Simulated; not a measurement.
# Scatterers in a linear Te chain

Which defect blocks the current most, and in which spin?

Calculated with an electronic-structure code; DFT PBE, plane waves, PAW; relaxation of a chain's period, in the first sound run; inputs show where later runs differ.

### Step 1. The structure

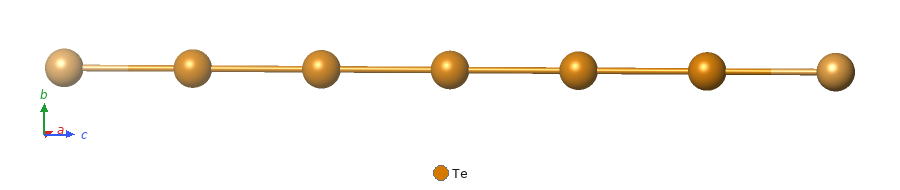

The starting structure, seen from the side, with the c axis across the page (tellurium orange). 1×1×4 cells are drawn. Some periodic images of atoms are drawn too.

The cell holds 1 atom: 1 Te. Its edges and angles: a = 7.500 Å, b = 7.500 Å, c = 2.567 Å, α = 90.0°, β = 90.0°, γ = 90.0°. Vacuum lies along a and b. The structure's axis is c.

### Step 2. Relaxing the period

Band widths follow the bond lengths, so the chain is relaxed first. The atoms and the third cell vector are free; the box across stays fixed as vacuum. Moments are seeded so that a magnetic state can form if it lies lower. A Fermi-Dirac smearing is set since the result may be a metal. The pressure printed is a third of the stress's trace over the whole box, vacuum included; only the stress along the axis is relaxed.

File input.yaml:

```yaml
crystal:
  lattice:
    - [7.5, 0.0, 0.0]
    - [0.0, 7.5, 0.0]
    - [0.0, 0.0, 2.5668]
  atoms:
    - { symbol: Te, position: [0.5, 0.5, 0.0], spin: 0.3 }
magnetization:
  spin_polarized: true
kpoints:
  mp_grid: { grid: [1, 1, 32] }
scf:
  occupations: { method: fermi_dirac, width: 0.05 }
hamiltonian:
  xc: pbe
relax:
  cell: { fix: [a, b, alpha, beta, gamma] }
  max_steps: 60
```

Launch:

```sh
dft run input.yaml --threads 4 --pin off --max-ram 8192MiB --backend cpu --events-out ev --progress --plain --runs-dir out
```

Numbers of over 12 decimals in the logs are rounded to 6 here.

Log:

```text
Engine: dft, aarch64-unknown-linux-gnu
Pseudopotentials: kind: paw
Pseudopotential: Te, paw, valence charge 16, recommended cutoff 420 eV (normal), Te.paw
Functional definition: PBE
  parameter kappa = 0.804
  parameter beta = 0.066725
  exchange = pbe_x(kappa = kappa, mu = beta*pi^2/3)
  correlation = pbe_c(beta = beta)
Crystal: 1 atoms, lattice volume = 144.383 Å³
Basis set: ecut = 420 eV, 2849 PW (Γ), exchange–correlation on 108×108×36 points (8 copies of the dense FFT grid, shifted against one another)
Bands: 13, of which v1, the nominal top of the filled ones, is band 8 counted from 1 (7 counted from 0)
Symmetry: 16 space group operations
Space group: P4/mmm (ITA 123), of the structure as read, at distance tolerance 5.2e-5 Å
Magnetic group: BNS 123.339 (UNI 999), of the structure as read, at distance tolerance 5.2e-5 Å
k-points: 17 of 32
Non-local potential: Te, projectors of the file, l = 0: 2, l = 1: 2, l = 2: 2, l = 3: 2
PAW form: soft (Blöchl's): semilocal exchange-correlation on the pseudo side does not see the compensation charge
PAW one-centre angular grid: Te, 590 points (default); XC on 64 Gauss nodes
Initial density: superposition of atomic densities (neutral atoms: chi_scale 0, normalization atom)
Starting moments: Σ|m| = 0.3 μB on 1 of 1 site
Initial wavefunctions: pseudopotential atomic-orbital guess
Functional: x = pbe(κ = 0.804, μ = 0.219515), c = pbe(β = 0.066725)
iter 1 solved again at ethr=1.43e-4 eV; its pass at ethr=3.10e-3 eV (dr2=2.30e-2 eV) is discarded
SCF iter   1: F=—  HF=-6979.100766 eV  |F-HF|=—  |Δ(HF+E_count)|=         —  Δρ=6.98e-3 (↑6.98e-3 ↓6.68e-3)  dr2=2.56e-2  dr2_m=5.82e-2  M=0.039 μB ∫|m|=0.039 μB  β_m=0.30  ethr=1.43e-4  ⟨swp⟩=1.6  Hψ=3747  notcnv=0
preconditioner: auto → Resta (q_TF=auto, 1.891 Å⁻¹)  ε∞=1.5  [insulator: Δε(μ)=0.305 eV  Ē_g=9.624 eV  σ=0.050 eV  W_gap=0.59  n_scr=20 (ndim 8)  ℏωp=7.0 eV  f_vac=0.655  D(μ)=0.84/eV (n_scr^D=4)  ε∞_Penn≈1.5  vacuum switching on, ρ_ref=6.7e-3 e/Å³]
spin=Collinear: Resta preconditioning applied to the charge; magnetization (m = ρ↑ − ρ↓) channel mixes plain (no charge-response kernel on spin).
SCF iter   2: F=—  HF=-6979.100862 eV  |F-HF|=—  |Δ(HF+E_count)|=   9.60e-5  Δρ=4.96e-3 (↑4.96e-3 ↓4.68e-3)  dr2=1.18e-2  dr2_m=2.90e-2  M=0.033 μB ∫|m|=0.033 μB  β_m=0.30  ethr=1.43e-4  ⟨swp⟩=2.0  Hψ=542  notcnv=0
SCF iter   3: F=—  HF=-6979.100476 eV  |F-HF|=—  |Δ(HF+E_count)|=   3.87e-4  Δρ=3.39e-3 (↑3.39e-3 ↓3.24e-3)  dr2=4.40e-4  dr2_m=1.45e-2  M=0.028 μB ∫|m|=0.028 μB  β_m=0.30  ethr=7.35e-5  ⟨swp⟩=2.3  Hψ=725  notcnv=0
SCF iter   4: F=—  HF=-6979.101673 eV  |F-HF|=—  |Δ(HF+E_count)|=   1.20e-3  Δρ=2.37e-3 (↑2.37e-3 ↓2.32e-3)  dr2=1.20e-4  dr2_m=7.26e-3  M=0.023 μB ∫|m|=0.023 μB  β_m=0.30  ethr=2.75e-6  ⟨swp⟩=2.1  Hψ=542  notcnv=0
SCF iter   5: F=—  HF=-6979.102360 eV  |F-HF|=—  |Δ(HF+E_count)|=   6.86e-4  Δρ=1.68e-3 (↑1.64e-3 ↓1.68e-3)  dr2=3.93e-6  dr2_m=3.65e-3  M=0.019 μB ∫|m|=0.019 μB  β_m=0.30  ethr=7.51e-7  ⟨swp⟩=1.9  Hψ=665  notcnv=0
SCF iter   6: F=—  HF=-6979.102724 eV  |F-HF|=—  |Δ(HF+E_count)|=   3.64e-4  Δρ=1.18e-3 (↑1.17e-3 ↓1.18e-3)  dr2=2.98e-7  dr2_m=1.84e-3  M=0.016 μB ∫|m|=0.016 μB  β_m=0.30  ethr=2.46e-8  ⟨swp⟩=2.4  Hψ=687  notcnv=0
SCF iter   7: F=—  HF=-6979.102919 eV  |F-HF|=—  |Δ(HF+E_count)|=   1.96e-4  Δρ=8.39e-4 (↑8.39e-4 ↓8.38e-4)  dr2=5.98e-8  dr2_m=9.30e-4  M=0.013 μB ∫|m|=0.013 μB  β_m=0.30  ethr=1.86e-9  ⟨swp⟩=2.5  Hψ=684  notcnv=0
Mixer restart at iter 7: flushing history
spin-set hold released at iteration 7 (site moments contracting): the magnetisation degrees of freedom join the quasi-Newton model from the next iteration; the mixer history was flushed
SCF iter   8: F=—  HF=-6979.103027 eV  |F-HF|=—  |Δ(HF+E_count)|=   1.08e-4  Δρ=5.98e-4 (↑5.98e-4 ↓5.98e-4)  dr2=2.98e-8  dr2_m=4.73e-4  M=0.011 μB ∫|m|=0.011 μB  β_m=0.65  ethr=3.74e-10  ⟨swp⟩=3.0  Hψ=816  notcnv=0
SCF iter   9: F=—  HF=-6979.103170 eV  |F-HF|=—  |Δ(HF+E_count)|=   1.43e-4  Δρ=4.30e-5 (↑4.30e-5 ↓4.30e-5)  dr2=7.15e-10  dr2_m=2.45e-6  M=0.003 μB ∫|m|=0.003 μB  β_m=0.82  ethr=1.87e-10  ⟨swp⟩=4.0  Hψ=922  notcnv=0
SCF iter  10: F=—  HF=-6979.103188 eV  |F-HF|=—  |Δ(HF+E_count)|=   1.73e-5  Δρ=2.13e-5 (↑2.13e-5 ↓2.12e-5)  dr2=3.88e-11  dr2_m=5.98e-7  M=0.002 μB ∫|m|=0.002 μB  β_m=0.91  ethr=4.47e-12  ⟨swp⟩=4.9  Hψ=1379  notcnv=0
SCF iter  11: F=—  HF=-6979.103190 eV  |F-HF|=—  |Δ(HF+E_count)|=   2.07e-6  Δρ=1.46e-6 (↑1.40e-6 ↓1.46e-6)  dr2=4.93e-11  dr2_m=2.70e-9  M=0.000 μB ∫|m|=0.000 μB  β_m=0.96  ethr=1.00e-12  ⟨swp⟩=5.0  Hψ=1385  notcnv=0
SCF iter  12: F=-6979.103190 eV  HF=-6979.103190 eV  |F-HF|=2.55e-11  |Δ(HF+E_count)|=   1.09e-8  Δρ=1.32e-7 (↑1.32e-7 ↓1.28e-7)  dr2=3.95e-11  dr2_m=1.44e-11  M=0.000 μB ∫|m|=0.000 μB  ethr=1.00e-12  ⟨swp⟩=4.0  Hψ=1199  notcnv=0
WARN: the starting moments were not kept: the SCF closed with an absolute magnetisation of 5.2e-6 μB, where they sum to 0.3 μB in size (1 site). That is at most 0.1 of that sum. Measured as dr2_m measures the in/out step, that magnetisation stands 3.4e-12 eV from none, at or under the dr2_threshold of 1.0e-7 eV: it is no larger than a step whose dr2_m would equal this threshold. The system may hold no moment; this SC [...]
SCF 1 converged in 12 iterations: F = -6979.103190 eV  dr2 = 3.95e-11
  greatest PAW one-centre occupation: 0.998 electrons in one spin orbital (limit 2), on the Te atom at site 0 (counted from 0), in its partial waves of l = 2
relax step   1: F+E_penalty+E_count = -6979.10318964 eV  Δ(F+E_penalty+E_count) = +0.000e0 eV  max|allowed force component| = 0.000e0 eV/Å  Δτ_max = 0.0000 Å  P = +2.470 GPa  Ω = 144.383 Å³  fix = [a, b, alpha, beta, gamma]  reactions: a +0.160, b +0.160 GPa  (12 SCF iters, dr2 threshold 1.00e-7 eV, accepted)
Crystal: 1 atoms, lattice volume = 151.421 Å³
Basis set: ecut = 420 eV, 3017 PW (Γ), exchange–correlation on 108×108×36 points (8 copies of the dense FFT grid, shifted against one another)
Initial density: handed on by an earlier stage of this run
Starting moments: Σ|m| = 0.3 μB on 1 of 1 site; this step starts from the density that it was given
Initial wavefunctions: those handed on with the density
iter 1 solved again at ethr=5.26e-5 eV; its pass at ethr=3.10e-3 eV (dr2=8.42e-3 eV) is discarded
SCF iter   1: F=—  HF=-6979.292164 eV  |F-HF|=—  |Δ(HF+E_count)|=         —  Δρ=9.85e-4 (↑7.13e-4 ↓9.85e-4)  dr2=8.82e-3  dr2_m=1.01e-4  M=-0.001 μB ∫|m|=0.002 μB  β_m=0.30  ethr=5.26e-5  ⟨swp⟩=1.9  Hψ=3616  notcnv=0
[...]
iter 5 did not close the SCF: its close was put off for a magnetic moment that had not settled (scf_convergence_deferred on its scf_iter line)
SCF iter   5: F=-6979.304686 eV  HF=-6979.304686 eV  |F-HF|=4.37e-9  |Δ(HF+E_count)|=   1.63e-7  Δρ=1.31e-6 (↑1.31e-6 ↓9.02e-7)  dr2=8.69e-9  dr2_m=7.81e-10  M=-0.000 μB ∫|m|=0.000 μB  β_m=0.77  ethr=5.24e-10  ⟨swp⟩=2.5  Hψ=1489  notcnv=0
iter 6 did not close the SCF: its close was put off for a magnetic moment that had not settled (scf_convergence_deferred on its scf_iter line)
SCF iter   6: F=-6979.304686 eV  HF=-6979.304686 eV  |F-HF|=1.58e-10  |Δ(HF+E_count)|=   1.55e-9  Δρ=3.05e-7 (↑3.05e-7 ↓2.50e-7)  dr2=4.74e-11  dr2_m=9.85e-11  M=-0.000 μB ∫|m|=0.000 μB  β_m=0.88  ethr=5.43e-11  ⟨swp⟩=2.0  Hψ=1369  notcnv=0
SCF iter   7: F=-6979.304686 eV  HF=-6979.304686 eV  |F-HF|=1.73e-11  |Δ(HF+E_count)|=  2.80e-10  Δρ=8.96e-8 (↑7.06e-8 ↓8.96e-8)  dr2=1.28e-12  dr2_m=8.70e-12  M=-0.000 μB ∫|m|=0.000 μB  ethr=1.00e-12  ⟨swp⟩=1.0  Hψ=1177  notcnv=0
the starting moments were not kept: the SCF closed with an absolute magnetisation of 7.6e-6 μB, where they sum to 0.3 μB in size (1 site). That is at most 0.1 of that sum. Measured as dr2_m measures the in/out step, that magnetisation stands 8.1e-12 eV from none, at or under the dr2_threshold of 1.0e-7 eV: it is no larger than a step whose dr2_m would equal this threshold.
SCF 3 converged in 7 iterations: F = -6979.304686 eV  dr2 = 1.28e-12
relax step   3: F+E_penalty+E_count = -6979.30468618 eV  Δ(F+E_penalty+E_count) = -1.618e-2 eV  max|allowed force component| = 0.000e0 eV/Å  Δτ_max = 0.0000 Å  P = +0.279 GPa  Ω = 153.754 Å³  energy of the carried Pulay correction = -3.881e-4 eV  fix = [a, b, alpha, beta, gamma]  reactions: a +0.163, b +0.163 GPa  (7 SCF iters, dr2 threshold 1.00e-7 eV, accepted)
[...]
relax step   4: F+E_penalty+E_count = -6979.30642268 eV  Δ(F+E_penalty+E_count) = -1.737e-3 eV  max|allowed force component| = 0.000e0 eV/Å  Δτ_max = 0.0000 Å  P = +0.118 GPa  Ω = 154.829 Å³  energy of the carried Pulay correction = -4.315e-4 eV  fix = [a, b, alpha, beta, gamma]  reactions: a +0.163, b +0.163 GPa  (7 SCF iters, dr2 threshold 1.00e-7 eV, accepted)
Basis set: ecut = 420 eV, 3089 PW (Γ), exchange–correlation on 108×108×40 points (8 copies of the dense FFT grid, shifted against one another)
Initial wavefunctions: pseudopotential atomic-orbital guess (no wavefunctions were taken with the density)
iter 1 solved again at ethr=9.52e-7 eV; its pass at ethr=3.10e-3 eV (dr2=1.52e-4 eV) is discarded
SCF iter   1: F=—  HF=-6979.305131 eV  |F-HF|=—  |Δ(HF+E_count)|=         —  Δρ=7.91e-5 (↑7.91e-5 ↓7.91e-5)  dr2=1.04e-6  dr2_m=2.64e-12  M=-0.000 μB ∫|m|=0.000 μB  β_m=0.30  ethr=9.52e-7  ⟨swp⟩=3.1  Hψ=4196  notcnv=0
preconditioner: auto → none  [insulator: Δε(μ)=0.204 eV  Ē_g=10.476 eV  σ=0.050 eV  W_gap=0.68  n_scr=12 (ndim 8)  ℏωp=7.3 eV  f_vac=0.663  D(μ)=1.15/eV (n_scr^D=4)  ε∞_Penn≈1.5]
SCF iter   2: F=—  HF=-6979.306071 eV  |F-HF|=—  |Δ(HF+E_count)|=   9.40e-4  Δρ=5.53e-5 (↑5.53e-5 ↓5.53e-5)  dr2=4.71e-7  dr2_m=1.87e-12  M=-0.000 μB ∫|m|=0.000 μB  β_m=0.57  ethr=6.50e-9  ⟨swp⟩=3.0  Hψ=748  notcnv=0
SCF iter   3: F=—  HF=-6979.306760 eV  |F-HF|=—  |Δ(HF+E_count)|=   6.89e-4  Δρ=6.16e-6 (↑6.16e-6 ↓6.16e-6)  dr2=1.41e-8  dr2_m=4.85e-13  M=-0.000 μB ∫|m|=0.000 μB  β_m=0.61  ethr=2.94e-9  ⟨swp⟩=2.2  Hψ=870  notcnv=0
SCF iter   4: F=—  HF=-6979.306766 eV  |F-HF|=—  |Δ(HF+E_count)|=   6.56e-6  Δρ=1.22e-6 (↑1.22e-6 ↓1.22e-6)  dr2=8.18e-10  dr2_m=2.11e-13  M=-0.000 μB ∫|m|=0.000 μB  β_m=0.66  ethr=8.79e-11  ⟨swp⟩=3.1  Hψ=804  notcnv=0
SCF iter   5: F=—  HF=-6979.306796 eV  |F-HF|=—  |Δ(HF+E_count)|=   3.01e-5  Δρ=2.04e-7 (↑1.97e-7 ↓2.04e-7)  dr2=5.96e-10  dr2_m=7.67e-14  M=-0.000 μB ∫|m|=0.000 μB  β_m=0.83  ethr=5.11e-12  ⟨swp⟩=3.2  Hψ=688  notcnv=0
SCF iter   6: F=—  HF=-6979.306796 eV  |F-HF|=—  |Δ(HF+E_count)|=   1.71e-8  Δρ=2.04e-7 (↑2.04e-7 ↓2.04e-7)  dr2=1.16e-9  dr2_m=9.34e-17  M=-0.000 μB ∫|m|=0.000 μB  β_m=0.65  ethr=3.73e-12  ⟨swp⟩=2.7  Hψ=591  notcnv=0
SCF iter   7: F=—  HF=-6979.306796 eV  |F-HF|=—  |Δ(HF+E_count)|=   1.73e-9  Δρ=7.11e-8 (↑7.11e-8 ↓6.95e-8)  dr2=1.34e-10  dr2_m=3.36e-15  M=-0.000 μB ∫|m|=0.000 μB  β_m=0.79  ethr=3.73e-12  ⟨swp⟩=2.0  Hψ=544  notcnv=0
SCF iter   8: F=-6979.306796 eV  HF=-6979.306796 eV  |F-HF|=3.64e-12  |Δ(HF+E_count)|=  1.11e-10  Δρ=1.64e-8 (↑1.64e-8 ↓1.47e-8)  dr2=5.99e-12  dr2_m=2.77e-15  M=-0.000 μB ∫|m|=0.000 μB  ethr=1.00e-12  ⟨swp⟩=5.0  Hψ=1788  notcnv=0
the starting moments were not kept: the SCF closed with an absolute magnetisation of 1.4e-7 μB, where they sum to 0.3 μB in size (1 site). That is at most 0.1 of that sum. Measured as dr2_m measures the in/out step, that magnetisation stands 3.0e-15 eV from none, at or under the dr2_threshold of 1.0e-11 eV: it is no larger than a step whose dr2_m would equal this threshold.
SCF 5 converged in 8 iterations: F = -6979.306796 eV  dr2 = 5.99e-12
relax step   5: F+E_penalty+E_count = -6979.30679614 eV  Δ(F+E_penalty+E_count) = -3.735e-4 eV  max|allowed force component| = 0.000e0 eV/Å  Δτ_max = 0.0000 Å  P = +0.117 GPa  Ω = 154.829 Å³  fix = [a, b, alpha, beta, gamma]  reactions: a +0.162, b +0.162 GPa  stress off target by 2.77e-2 GPa on what of the cell is left free  SCF on the basis re-selected at this cell (its energy is not comparable with the rows above)  (8 SCF iters)
basis re-selected at this cell: Δ(F+E_penalty+E_count) = -3.735e-4 eV, ΔP = -0.001 GPa vs the last step (what re-selecting the basis moved, of the pressure what is left beyond the Pulay correction that the steps carried, after the strain that the cell walked since its last selection, with what the two solves' SCF thresholds leave and, on support functions, any second-order correction that the steps lacked; it is no measure of the basis error at this ecutwfc). The dense FFT grid was sized anew with the basis: this SCF ran on 54×54×20 points, the steps before it on 54×54×18, so part of this shift can come from that change (see relax.cell in the input reference). [rest of the remark cut]
SCF converged after 8 iterations
Magnetization: -0.0000 μB (8.0000 up, 8.0000 down)
Absolute magnetization: 0.0000 μB (∫|ρ↑−ρ↓|, with the PAW one-centre terms)
Spin contamination: 0.0000 ħ² per cell (⟨S²⟩ above its minimum at these occupations)
Per-site moments (μB) at R_I (Å): [(-7.242876364861259e-8, 1.135416)]
Free energy (F): -6979.306796 eV
Harris-Foulkes:  -6979.306796 eV  (|F-HF|=3.64e-12)
Internal energy: -6979.297667 eV  (E = F + TS)
E sigma→0 (E₀):  -6979.302232 eV
Entropy (-TS):   -0.009129 eV (-9.129 meV/atom)
Fermi energy:    -2.186168 eV
--- Per-component energies (eV) ---
  E_band       = -431.600303
  E_kinetic    = 179.384717
  E_local      = -3171.790997  (includes V_loc(G=0)·N_el)
  E_nonlocal   = -310.261516
  E_hartree    = 1676.653073
  E_xc         = -123.077775
  E_vxc        = -102.387039  (∫ρ·V_xc dr)
  E_paw        = -4662.257691  (= ΣΔE_a)
  E_vpaw       = -379.851263  (= ΣTr[D̂ρ^β])
  E_aug_tail   = -0.000192  (compensation charges beyond the density's cutoff)
  E_ewald      = -567.947285
  E_smearing   = -0.009129  (= −TS)
  E_closure    = -0.000000  (closes the sum)
  Σ components = -6979.306796   (vs F -6979.306796, Δ=0.00e0)
--- Forces (eV/Å), atoms counted from 1 ---
  atom   1  Te     0.00000000     0.00000000     0.00000000
  max |Σ_I F_I| component: 0.00e0 eV/Å
--- Stress (GPa, compression-positive) ---
        0.161883       0.000000       0.000000
        0.000000       0.161883       0.000000
        0.000000       0.000000       0.027726
  P = ⅓ Tr σ = 0.1172 GPa (1.172 kbar)
--- Relaxed structure (4 steps of the walk, 4 accepted, 1 SCFs on fresh bases) ---
  F+E_penalty+E_count = -6979.30679614 eV   max|allowed force component| = 0.000e0 eV/Å   (the final SCF, on the basis selected at the relaxed cell)
  cell:  # Å, volume = 154.8295 Å³
    - [7.5, 0.0, 0.0]
    - [0.0, 7.5, 0.0]
    - [0.0, 0.0, 2.752524]
  atoms:
    - { symbol: Te, position: [0.5, 0.5, 0.0] }
```

Elapsed: 5.3 s, on 4 threads of Arm Neoverse V2, shared host; peak memory 0.41 GiB; 20 s of CPU time.

Relaxation path:

```
step  energy less that of the first step (eV)  largest force component (eV/Å)  pressure (GPa)  volume (Å³)
   1                                   0.0000                          0.0000            2.47       144.38
   2                                  -0.1853                          0.0000            0.70       151.42
   3                                  -0.2015                          0.0000            0.28       153.75
   4                                  -0.2032                          0.0000            0.12       154.83
  5*                                  -0.2036                          0.0000            0.12       154.83
```

Relaxation steps marked * repeat the geometry before them on a plane-wave basis chosen anew for their cell, so energy and pressure can jump there.

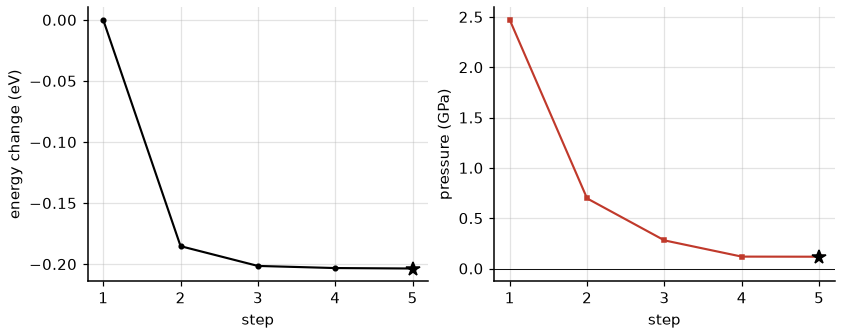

Energy and pressure along the relaxation. Stars mark steps on a basis chosen anew.

```
cell as run  before  after  change
      c (Å)   2.567  2.753  +7.2 %
```

Final coordinates:

```xyz
1
Lattice="7.5000 0.0000 0.0000 0.0000 7.5000 0.0000 0.0000 0.0000 2.7525" Properties=species:S:1:pos:R:3
Te    3.7500    3.7500    0.0000
```

This step gave:

- energy at zero smearing: -6979.3022 eV
- cell length along the wire: 2.753 Å

The cell's length comes to 2.753 Å with no moment.

[end of part 1 of 6]

[Logs are printed without paths, hosts, clocks, repeated set-up lines and the standing remarks that a program may print on its own settings, such as how far it seeks lower states.]

[Hosts, paths, dates, database ids (printed as entryN), source tags and the programs' standing remarks are cut or masked in the printed files.]
